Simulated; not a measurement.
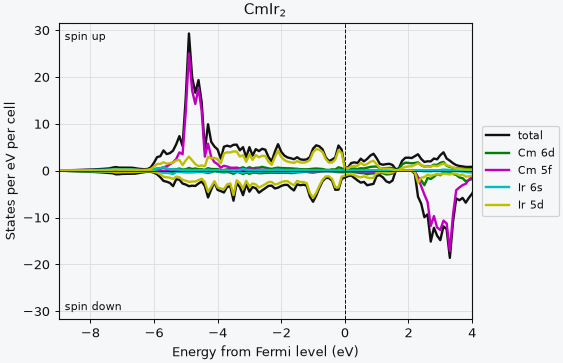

Write a caption that states what the plot shows.

Density of states of CmIr$_{2}$, space group Fd-3m (No. 227), 6 atoms in the cell, MgCu2 type. Computed with an electronic-structure code: DFT PBE+U by linear response, scalar-relativistic, plane waves, PAW, spin-polarised, 6×6×6 k mesh. Energies are counted from the Fermi level. The partial curves are projected on Löwdin-orthogonalised atomic shells. Spin-down states are drawn negative.

It is a metal. The density of states at the Fermi level isn't well fixed here: it changes fast, and within 0.3 eV it runs from 1.8 to 9.4 per eV and cell. The two spin channels differ: the cell has a net moment of 14.0 μB, with spin up in the majority. Over the range shown, the centre of the Cm 5f weight lies 0.9 eV below the Fermi level, and about 50 % of the shell is filled. The centres of the two spins are 7.6 eV apart (the exchange splitting).

The run may have settled in a state above the lowest, so this need not be the ground state. The cell is at 8 GPa in this functional. Spin-orbit coupling is left out, which matters for Cm and Ir.

Cost: the run behind this (6 atoms in its input) took 63 s on 8 threads of Arm Neoverse V1, with a peak memory of 1.5 GiB. Command: `dft run input.yaml --threads 8 --pin off --max-ram 12288MiB --backend cpu --events-out ev --progress --plain --runs-dir out`. The host was shared with other jobs. The program was a development build.
